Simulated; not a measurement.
**Molecular dynamics, with input and output: SiH2F2 (part 1 of 5)**

System: SiH2F2.
Method: RKS CAM-B3LYP/def2-SVP.

It belongs to a series of runs on one base structure; here: dynamics from the highest image of the converged band. Figures and captions count atoms from 1; the log counts them from 0 in places.

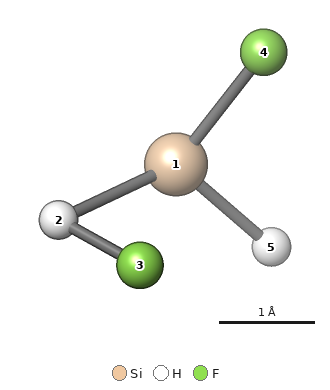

The starting structure (ball-and-stick view, seen at a tilt; atoms are numbered from 1 in the order of the input). Bond lengths as drawn: F–H 1.15 Å, F–Si 1.62 Å and H–Si 1.50 to 1.67 Å.

### The input
```yaml
crystal:
  periodic: [false, false, false]
  atoms:
    - { symbol: Si, position_ang: [-0.296623, -0.046526, 0.31879] }
    - { symbol: H, position_ang: [1.002623, 0.056689, 1.357961] }
    - { symbol: F, position_ang: [1.624751, 0.011381, 0.387277] }
    - { symbol: F, position_ang: [-0.635097, 1.259397, -0.581084] }
    - { symbol: H, position_ang: [-0.513754, -1.17494, -0.646544] }
basis:
  gaussian: { orbitals: def2-SVP }
hamiltonian:
  xc: cam_b3lyp
md:
  timestep: 0.5
  n_steps: 200
  ensemble: nve
  temperature: 100.0
  initial_velocities: maxwell_boltzmann
  seed: 10618
```

Launch command:
```bash
dft run input.yaml --threads 1 --pin off --max-ram 2048MiB --backend cpu --events-out ev --progress --plain --runs-dir out
```

### Output
```
Engine: dft, aarch64-unknown-linux-gnu
Functional definition: CAM-B3LYP
  parameter alpha = 0.19
  parameter beta = 0.46
  parameter omega = 0.33/bohr
  parameter ac = 0.81
  exchange = (1 - alpha - beta)*b88_x + beta*b88_x_sr(omega) + alpha*exact_x + beta*exact_x_lr(omega)
  correlation = (1 - ac)*vwn5_c + ac*lyp_c
560 factors; integrals over basis functions are off by at most 3.7e-4 eV
192 factors; integrals over basis functions are off by at most 1.0e-6 eV
mean field evaluation 1: about -13332.6855 eV, gradient 3.9e1 eV
mean field evaluation 2: about -13330.2487 eV, gradient 5.8e1 eV
mean field evaluation 4: about -13335.1654 eV, gradient 2.2e0 eV
mean field evaluation 8: about -13335.1779 eV, gradient 4.3e-2 eV
mean field evaluation 16: about -13335.1779 eV, gradient 3.7e-5 eV
mean field -13335.17791942 eV, -490.0587496304 hartree, gradient 3.7e-5 eV, S^2 0.000000; 0 other end points of the search recorded, 0 dependent functions left out
the calculation of the forces begins
reference -13335.17800849 eV, -490.0587529038 hartree; 17, 17 occupied and 39, 39 virtual orbitals, 560 factors
md step     0: t =     0.00 fs  T =   100.0 K  F+E_penalty+E_count = -13335.17791942 eV  E_kin = 0.038778 eV  conserved = -13335.13914142 eV  (25 SCF iters)
these checks for a lower state are left out or cut short: starts, cluster_reference, orbital_swaps, neighbouring_geometries, increment
560 factors; integrals over basis functions are off by at most 3.7e-4 eV
192 factors; integrals over basis functions are off by at most 1.0e-6 eV
mean field -13335.17767799 eV, -490.0587407580 hartree, gradient 2.6e-5 eV, S^2 0.000000; 0 other end points of the search recorded, 0 dependent functions left out
the calculation of the forces begins
reference -13335.17776704 eV, -490.0587440304 hartree; 17, 17 occupied and 39, 39 virtual orbitals, 560 factors
md step     1: t =     0.50 fs  T =    99.4 K  F+E_penalty+E_count = -13335.17767799 eV  E_kin = 0.038538 eV  conserved = -13335.13913998 eV  (23 SCF iters)
[... from here on the SCF iterations and repeated set-up lines of each step are left out, up to the last step ...]
md step     2: t =     1.00 fs  T =    97.5 K  F+E_penalty+E_count = -13335.17695360 eV  E_kin = 0.037818 eV  conserved = -13335.13913547 eV  (24 SCF iters)
md step     3: t =     1.50 fs  T =    94.6 K  F+E_penalty+E_count = -13335.17581750 eV  E_kin = 0.036689 eV  conserved = -13335.13912852 eV  (24 SCF iters)
md step     4: t =     2.00 fs  T =    90.9 K  F+E_penalty+E_count = -13335.17437939 eV  E_kin = 0.035259 eV  conserved = -13335.13912019 eV  (24 SCF iters)
md step     5: t =     2.50 fs  T =    86.8 K  F+E_penalty+E_count = -13335.17277084 eV  E_kin = 0.033659 eV  conserved = -13335.13911188 eV  (23 SCF iters)
md step     6: t =     3.00 fs  T =    82.6 K  F+E_penalty+E_count = -13335.17112422 eV  E_kin = 0.032019 eV  conserved = -13335.13910474 eV  (24 SCF iters)
md step     7: t =     3.50 fs  T =    78.5 K  F+E_penalty+E_count = -13335.16955248 eV  E_kin = 0.030453 eV  conserved = -13335.13909993 eV  (24 SCF iters)
md step     8: t =     4.00 fs  T =    74.9 K  F+E_penalty+E_count = -13335.16813180 eV  E_kin = 0.029034 eV  conserved = -13335.13909806 eV  (24 SCF iters)
md step     9: t =     4.50 fs  T =    71.7 K  F+E_penalty+E_count = -13335.16689235 eV  E_kin = 0.027793 eV  conserved = -13335.13909910 eV  (24 SCF iters)
md step    10: t =     5.00 fs  T =    68.9 K  F+E_penalty+E_count = -13335.16581837 eV  E_kin = 0.026716 eV  conserved = -13335.13910248 eV  (24 SCF iters)
md step    11: t =     5.50 fs  T =    66.4 K  F+E_penalty+E_count = -13335.16485754 eV  E_kin = 0.025750 eV  conserved = -13335.13910711 eV  (23 SCF iters)
md step    12: t =     6.00 fs  T =    64.0 K  F+E_penalty+E_count = -13335.16393776 eV  E_kin = 0.024826 eV  conserved = -13335.13911170 eV  (23 SCF iters)
md step    13: t =     6.50 fs  T =    61.6 K  F+E_penalty+E_count = -13335.16298747 eV  E_kin = 0.023872 eV  conserved = -13335.13911499 eV  (24 SCF iters)
md step    14: t =     7.00 fs  T =    58.9 K  F+E_penalty+E_count = -13335.16195541 eV  E_kin = 0.022839 eV  conserved = -13335.13911596 eV  (24 SCF iters)
md step    15: t =     7.50 fs  T =    56.0 K  F+E_penalty+E_count = -13335.16082649 eV  E_kin = 0.021712 eV  conserved = -13335.13911406 eV  (24 SCF iters)
md step    16: t =     8.00 fs  T =    52.9 K  F+E_penalty+E_count = -13335.15963075 eV  E_kin = 0.020522 eV  conserved = -13335.13910921 eV  (24 SCF iters)
md step    17: t =     8.50 fs  T =    49.9 K  F+E_penalty+E_count = -13335.15844538 eV  E_kin = 0.019343 eV  conserved = -13335.13910218 eV  (24 SCF iters)
md step    18: t =     9.00 fs  T =    47.2 K  F+E_penalty+E_count = -13335.15738760 eV  E_kin = 0.018295 eV  conserved = -13335.13909284 eV  (24 SCF iters)
md step    19: t =     9.50 fs  T =    45.2 K  F+E_penalty+E_count = -13335.15660623 eV  E_kin = 0.017524 eV  conserved = -13335.13908250 eV  (24 SCF iters)
md step    20: t =    10.00 fs  T =    44.3 K  F+E_penalty+E_count = -13335.15626579 eV  E_kin = 0.017194 eV  conserved = -13335.13907212 eV  (26 SCF iters)
md step    21: t =    10.50 fs  T =    45.0 K  F+E_penalty+E_count = -13335.15653184 eV  E_kin = 0.017469 eV  conserved = -13335.13906261 eV  (25 SCF iters)
md step    22: t =    11.00 fs  T =    47.7 K  F+E_penalty+E_count = -13335.15755685 eV  E_kin = 0.018502 eV  conserved = -13335.13905469 eV  (25 SCF iters)
md step    23: t =    11.50 fs  T =    52.7 K  F+E_penalty+E_count = -13335.15946890 eV  E_kin = 0.020420 eV  conserved = -13335.13904889 eV  (25 SCF iters)
md step    24: t =    12.00 fs  T =    60.1 K  F+E_penalty+E_count = -13335.16236371 eV  E_kin = 0.023318 eV  conserved = -13335.13904550 eV  (27 SCF iters)
md step    25: t =    12.50 fs  T =    70.3 K  F+E_penalty+E_count = -13335.16630053 eV  E_kin = 0.027256 eV  conserved = -13335.13904467 eV  (27 SCF iters)
md step    26: t =    13.00 fs  T =    83.2 K  F+E_penalty+E_count = -13335.17130118 eV  E_kin = 0.032255 eV  conserved = -13335.13904644 eV  (26 SCF iters)
md step    27: t =    13.50 fs  T =    98.8 K  F+E_penalty+E_count = -13335.17735124 eV  E_kin = 0.038300 eV  conserved = -13335.13905084 eV  (26 SCF iters)
md step    28: t =    14.00 fs  T =   116.9 K  F+E_penalty+E_count = -13335.18440198 eV  E_kin = 0.045344 eV  conserved = -13335.13905791 eV  (26 SCF iters)
md step    29: t =    14.50 fs  T =   137.5 K  F+E_penalty+E_count = -13335.19237223 eV  E_kin = 0.053304 eV  conserved = -13335.13906798 eV  (26 SCF iters)
md step    30: t =    15.00 fs  T =   160.1 K  F+E_penalty+E_count = -13335.20114853 eV  E_kin = 0.062068 eV  conserved = -13335.13908068 eV  (26 SCF iters)
md step    31: t =    15.50 fs  T =   184.4 K  F+E_penalty+E_count = -13335.21058998 eV  E_kin = 0.071494 eV  conserved = -13335.13909636 eV  (26 SCF iters)
md step    32: t =    16.00 fs  T =   210.0 K  F+E_penalty+E_count = -13335.22053598 eV  E_kin = 0.081423 eV  conserved = -13335.13911305 eV  (26 SCF iters)
md step    33: t =    16.50 fs  T =   236.5 K  F+E_penalty+E_count = -13335.23083413 eV  E_kin = 0.091707 eV  conserved = -13335.13912737 eV  (26 SCF iters)
md step    34: t =    17.00 fs  T =   263.7 K  F+E_penalty+E_count = -13335.24139041 eV  E_kin = 0.102256 eV  conserved = -13335.13913400 eV  (25 SCF iters)
md step    35: t =    17.50 fs  T =   291.7 K  F+E_penalty+E_count = -13335.25224282 eV  E_kin = 0.113116 eV  conserved = -13335.13912706 eV  (26 SCF iters)
md step    36: t =    18.00 fs  T =   321.1 K  F+E_penalty+E_count = -13335.26363570 eV  E_kin = 0.124532 eV  conserved = -13335.13910358 eV  (26 SCF iters)
md step    37: t =    18.50 fs  T =   353.2 K  F+E_penalty+E_count = -13335.27604344 eV  E_kin = 0.136976 eV  conserved = -13335.13906783 eV  (26 SCF iters)
md step    38: t =    19.00 fs  T =   389.5 K  F+E_penalty+E_count = -13335.29008099 eV  E_kin = 0.151046 eV  conserved = -13335.13903539 eV  (25 SCF iters)
md step    39: t =    19.50 fs  T =   431.3 K  F+E_penalty+E_count = -13335.30626542 eV  E_kin = 0.167238 eV  conserved = -13335.13902764 eV  (26 SCF iters)
md step    40: t =    20.00 fs  T =   478.7 K  F+E_penalty+E_count = -13335.32469676 eV  E_kin = 0.185635 eV  conserved = -13335.13906209 eV  (25 SCF iters)
md step    41: t =    20.50 fs  T =   530.4 K  F+E_penalty+E_count = -13335.34481766 eV  E_kin = 0.205679 eV  conserved = -13335.13913878 eV  (25 SCF iters)
md step    42: t =    21.00 fs  T =   583.3 K  F+E_penalty+E_count = -13335.36543880 eV  E_kin = 0.226202 eV  conserved = -13335.13923648 eV  (26 SCF iters)
md step    43: t =    21.50 fs  T =   633.8 K  F+E_penalty+E_count = -13335.38508476 eV  E_kin = 0.245764 eV  conserved = -13335.13932070 eV  (25 SCF iters)
md step    44: t =    22.00 fs  T =   678.6 K  F+E_penalty+E_count = -13335.40252612 eV  E_kin = 0.263166 eV  conserved = -13335.13936031 eV  (25 SCF iters)
md step    45: t =    22.50 fs  T =   716.6 K  F+E_penalty+E_count = -13335.41724492 eV  E_kin = 0.277902 eV  conserved = -13335.13934315 eV  (26 SCF iters)
md step    46: t =    23.00 fs  T =   748.7 K  F+E_penalty+E_count = -13335.42961805 eV  E_kin = 0.290339 eV  conserved = -13335.13927874 eV  (26 SCF iters)
md step    47: t =    23.50 fs  T =   777.7 K  F+E_penalty+E_count = -13335.44076222 eV  E_kin = 0.301569 eV  conserved = -13335.13919281 eV  (25 SCF iters)
md step    48: t =    24.00 fs  T =   807.2 K  F+E_penalty+E_count = -13335.45212113 eV  E_kin = 0.313003 eV  conserved = -13335.13911771 eV  (25 SCF iters)
md step    49: t =    24.50 fs  T =   840.3 K  F+E_penalty+E_count = -13335.46494758 eV  E_kin = 0.325865 eV  conserved = -13335.13908238 eV  (25 SCF iters)
md step    50: t =    25.00 fs  T =   878.7 K  F+E_penalty+E_count = -13335.47983886 eV  E_kin = 0.340735 eV  conserved = -13335.13910372 eV  (25 SCF iters)
md step    51: t =    25.50 fs  T =   921.4 K  F+E_penalty+E_count = -13335.49646581 eV  E_kin = 0.357285 eV  conserved = -13335.13918033 eV  (25 SCF iters)
md step    52: t =    26.00 fs  T =   965.3 K  F+E_penalty+E_count = -13335.51360485 eV  E_kin = 0.374318 eV  conserved = -13335.13928666 eV  (24 SCF iters)
md step    53: t =    26.50 fs  T =  1006.1 K  F+E_penalty+E_count = -13335.52954018 eV  E_kin = 0.390163 eV  conserved = -13335.13937710 eV  (25 SCF iters)
md step    54: t =    27.00 fs  T =  1040.2 K  F+E_penalty+E_count = -13335.54277505 eV  E_kin = 0.403374 eV  conserved = -13335.13940124 eV  (25 SCF iters)
md step    55: t =    27.50 fs  T =  1066.2 K  F+E_penalty+E_count = -13335.55279772 eV  E_kin = 0.413464 eV  conserved = -13335.13933422 eV  (25 SCF iters)
md step    56: t =    28.00 fs  T =  1086.3 K  F+E_penalty+E_count = -13335.56045176 eV  E_kin = 0.421247 eV  conserved = -13335.13920448 eV  (25 SCF iters)
md step    57: t =    28.50 fs  T =  1104.8 K  F+E_penalty+E_count = -13335.56751358 eV  E_kin = 0.428422 eV  conserved = -13335.13909116 eV  (25 SCF iters)
md step    58: t =    29.00 fs  T =  1125.6 K  F+E_penalty+E_count = -13335.57554591 eV  E_kin = 0.436472 eV  conserved = -13335.13907441 eV  (26 SCF iters)
md step    59: t =    29.50 fs  T =  1149.1 K  F+E_penalty+E_count = -13335.58475247 eV  E_kin = 0.445580 eV  conserved = -13335.13917252 eV  (26 SCF iters)
md step    60: t =    30.00 fs  T =  1171.8 K  F+E_penalty+E_count = -13335.59372976 eV  E_kin = 0.454405 eV  conserved = -13335.13932463 eV  (25 SCF iters)
md step    61: t =    30.50 fs  T =  1188.6 K  F+E_penalty+E_count = -13335.60035500 eV  E_kin = 0.460917 eV  conserved = -13335.13943819 eV  (25 SCF iters)
md step    62: t =    31.00 fs  T =  1195.7 K  F+E_penalty+E_count = -13335.60313701 eV  E_kin = 0.463684 eV  conserved = -13335.13945337 eV  (26 SCF iters)
md step    63: t =    31.50 fs  T =  1193.3 K  F+E_penalty+E_count = -13335.60209308 eV  E_kin = 0.462722 eV  conserved = -13335.13937126 eV  (26 SCF iters)
md step    64: t =    32.00 fs  T =  1184.9 K  F+E_penalty+E_count = -13335.59871551 eV  E_kin = 0.459476 eV  conserved = -13335.13923969 eV  (26 SCF iters)
md step    65: t =    32.50 fs  T =  1176.2 K  F+E_penalty+E_count = -13335.59522645 eV  E_kin = 0.456107 eV  conserved = -13335.13911989 eV  (25 SCF iters)
md step    66: t =    33.00 fs  T =  1172.2 K  F+E_penalty+E_count = -13335.59360796 eV  E_kin = 0.454547 eV  conserved = -13335.13906061 eV  (25 SCF iters)
md step    67: t =    33.50 fs  T =  1175.2 K  F+E_penalty+E_count = -13335.59482059 eV  E_kin = 0.455736 eV  conserved = -13335.13908424 eV  (25 SCF iters)
md step    68: t =    34.00 fs  T =  1184.3 K  F+E_penalty+E_count = -13335.59844382 eV  E_kin = 0.459262 eV  conserved = -13335.13918188 eV  (25 SCF iters)
md step    69: t =    34.50 fs  T =  1195.3 K  F+E_penalty+E_count = -13335.60282922 eV  E_kin = 0.463516 eV  conserved = -13335.13931341 eV  (25 SCF iters)
md step    70: t =    35.00 fs  T =  1202.6 K  F+E_penalty+E_count = -13335.60575623 eV  E_kin = 0.466340 eV  conserved = -13335.13941599 eV  (26 SCF iters)
md step    71: t =    35.50 fs  T =  1201.7 K  F+E_penalty+E_count = -13335.60543680 eV  E_kin = 0.466010 eV  conserved = -13335.13942717 eV  (26 SCF iters)
md step    72: t =    36.00 fs  T =  1191.8 K  F+E_penalty+E_count = -13335.60148878 eV  E_kin = 0.462166 eV  conserved = -13335.13932281 eV  (26 SCF iters)
md step    73: t =    36.50 fs  T =  1176.3 K  F+E_penalty+E_count = -13335.59529972 eV  E_kin = 0.456151 eV  conserved = -13335.13914860 eV  (26 SCF iters)
md step    74: t =    37.00 fs  T =  1161.3 K  F+E_penalty+E_count = -13335.58933548 eV  E_kin = 0.450327 eV  conserved = -13335.13900805 eV  (25 SCF iters)
md step    75: t =    37.50 fs  T =  1151.7 K  F+E_penalty+E_count = -13335.58560937 eV  E_kin = 0.446616 eV  conserved = -13335.13899372 eV  (26 SCF iters)
md step    76: t =    38.00 fs  T =  1148.1 K  F+E_penalty+E_count = -13335.58432831 eV  E_kin = 0.445216 eV  conserved = -13335.13911219 eV  (25 SCF iters)
md step    77: t =    38.50 fs  T =  1146.3 K  F+E_penalty+E_count = -13335.58379001 eV  E_kin = 0.444512 eV  conserved = -13335.13927814 eV  (26 SCF iters)
md step    78: t =    39.00 fs  T =  1140.4 K  F+E_penalty+E_count = -13335.58162035 eV  E_kin = 0.442237 eV  conserved = -13335.13938385 eV  (26 SCF iters)
md step    79: t =    39.50 fs  T =  1126.9 K  F+E_penalty+E_count = -13335.57636021 eV  E_kin = 0.436986 eV  conserved = -13335.13937402 eV  (26 SCF iters)
md step    80: t =    40.00 fs  T =  1106.4 K  F+E_penalty+E_count = -13335.56830255 eV  E_kin = 0.429037 eV  conserved = -13335.13926596 eV  (26 SCF iters)
md step    81: t =    40.50 fs  T =  1083.4 K  F+E_penalty+E_count = -13335.55923750 eV  E_kin = 0.420115 eV  conserved = -13335.13912290 eV  (25 SCF iters)
md step    82: t =    41.00 fs  T =  1063.7 K  F+E_penalty+E_count = -13335.55148586 eV  E_kin = 0.412473 eV  conserved = -13335.13901264 eV  (26 SCF iters)
md step    83: t =    41.50 fs  T =  1051.7 K  F+E_penalty+E_count = -13335.54682696 eV  E_kin = 0.407845 eV  conserved = -13335.13898165 eV  (26 SCF iters)
md step    84: t =    42.00 fs  T =  1048.8 K  F+E_penalty+E_count = -13335.54575414 eV  E_kin = 0.406711 eV  conserved = -13335.13904292 eV  (26 SCF iters)
md step    85: t =    42.50 fs  T =  1052.4 K  F+E_penalty+E_count = -13335.54727037 eV  E_kin = 0.408097 eV  conserved = -13335.13917289 eV  (26 SCF iters)
md step    86: t =    43.00 fs  T =  1057.2 K  F+E_penalty+E_count = -13335.54927876 eV  E_kin = 0.409964 eV  conserved = -13335.13931515 eV  (26 SCF iters)
md step    87: t =    43.50 fs  T =  1057.6 K  F+E_penalty+E_count = -13335.54949300 eV  E_kin = 0.410097 eV  conserved = -13335.13939615 eV  (25 SCF iters)
md step    88: t =    44.00 fs  T =  1050.2 K  F+E_penalty+E_count = -13335.54659123 eV  E_kin = 0.407231 eV  conserved = -13335.13935978 eV  (25 SCF iters)
md step    89: t =    44.50 fs  T =  1036.3 K  F+E_penalty+E_count = -13335.54106482 eV  E_kin = 0.401854 eV  conserved = -13335.13921090 eV  (26 SCF iters)
md step    90: t =    45.00 fs  T =  1021.4 K  F+E_penalty+E_count = -13335.53511170 eV  E_kin = 0.396077 eV  conserved = -13335.13903426 eV  (25 SCF iters)
md step    91: t =    45.50 fs  T =  1011.9 K  F+E_penalty+E_count = -13335.53134279 eV  E_kin = 0.392394 eV  conserved = -13335.13894925 eV  (26 SCF iters)
md step    92: t =    46.00 fs  T =  1010.8 K  F+E_penalty+E_count = -13335.53100567 eV  E_kin = 0.391987 eV  conserved = -13335.13901857 eV  (25 SCF iters)
md step    93: t =    46.50 fs  T =  1015.7 K  F+E_penalty+E_count = -13335.53306064 eV  E_kin = 0.393867 eV  conserved = -13335.13919380 eV  (25 SCF iters)
md step    94: t =    47.00 fs  T =  1020.0 K  F+E_penalty+E_count = -13335.53488817 eV  E_kin = 0.395531 eV  conserved = -13335.13935715 eV  (26 SCF iters)
md step    95: t =    47.50 fs  T =  1017.7 K  F+E_penalty+E_count = -13335.53403708 eV  E_kin = 0.394625 eV  conserved = -13335.13941255 eV  (26 SCF iters)
md step    96: t =    48.00 fs  T =  1006.6 K  F+E_penalty+E_count = -13335.52967598 eV  E_kin = 0.390332 eV  conserved = -13335.13934375 eV  (25 SCF iters)
md step    97: t =    48.50 fs  T =   989.4 K  F+E_penalty+E_count = -13335.52288266 eV  E_kin = 0.383681 eV  conserved = -13335.13920151 eV  (26 SCF iters)
md step    98: t =    49.00 fs  T =   971.7 K  F+E_penalty+E_count = -13335.51588474 eV  E_kin = 0.376823 eV  conserved = -13335.13906191 eV  (25 SCF iters)
md step    99: t =    49.50 fs  T =   959.0 K  F+E_penalty+E_count = -13335.51087943 eV  E_kin = 0.371892 eV  conserved = -13335.13898791 eV  (26 SCF iters)
md step   100: t =    50.00 fs  T =   954.2 K  F+E_penalty+E_count = -13335.50903224 eV  E_kin = 0.370023 eV  conserved = -13335.13900971 eV  (27 SCF iters)
md step   101: t =    50.50 fs  T =   956.4 K  F+E_penalty+E_count = -13335.50999096 eV  E_kin = 0.370873 eV  conserved = -13335.13911835 eV  (26 SCF iters)
md step   102: t =    51.00 fs  T =   961.3 K  F+E_penalty+E_count = -13335.51203611 eV  E_kin = 0.372769 eV  conserved = -13335.13926698 eV  (27 SCF iters)
md step   103: t =    51.50 fs  T =   963.1 K  F+E_penalty+E_count = -13335.51284176 eV  E_kin = 0.373460 eV  conserved = -13335.13938134 eV  (26 SCF iters)
md step   104: t =    52.00 fs  T =   957.4 K  F+E_penalty+E_count = -13335.51064361 eV  E_kin = 0.371253 eV  conserved = -13335.13939017 eV  (26 SCF iters)
md step   105: t =    52.50 fs  T =   944.0 K  F+E_penalty+E_count = -13335.50532652 eV  E_kin = 0.366056 eV  conserved = -13335.13927059 eV  (27 SCF iters)
md step   106: t =    53.00 fs  T =   927.5 K  F+E_penalty+E_count = -13335.49873068 eV  E_kin = 0.359647 eV  conserved = -13335.13908355 eV  (27 SCF iters)
md step   107: t =    53.50 fs  T =   914.8 K  F+E_penalty+E_count = -13335.49369066 eV  E_kin = 0.354739 eV  conserved = -13335.13895144 eV  (27 SCF iters)
md step   108: t =    54.00 fs  T =   910.9 K  F+E_penalty+E_count = -13335.49219140 eV  E_kin = 0.353221 eV  conserved = -13335.13897011 eV  (27 SCF iters)
md step   109: t =    54.50 fs  T =   915.0 K  F+E_penalty+E_count = -13335.49394876 eV  E_kin = 0.354822 eV  conserved = -13335.13912704 eV  (27 SCF iters)
md step   110: t =    55.00 fs  T =   921.4 K  F+E_penalty+E_count = -13335.49659394 eV  E_kin = 0.357282 eV  conserved = -13335.13931167 eV  (27 SCF iters)
md step   111: t =    55.50 fs  T =   923.0 K  F+E_penalty+E_count = -13335.49731252 eV  E_kin = 0.357905 eV  conserved = -13335.13940713 eV  (27 SCF iters)
md step   112: t =    56.00 fs  T =   916.1 K  F+E_penalty+E_count = -13335.49461458 eV  E_kin = 0.355245 eV  conserved = -13335.13936909 eV  (27 SCF iters)
md step   113: t =    56.50 fs  T =   902.1 K  F+E_penalty+E_count = -13335.48904959 eV  E_kin = 0.349815 eV  conserved = -13335.13923434 eV  (27 SCF iters)
```

The CAM-B3LYP/def2-SVP dynamics run behind this (5 atoms in its input) took 3.9 min on one thread of Arm Neoverse V1, with a peak memory of 0.1 GiB. The host was shared, and the program was a development build.
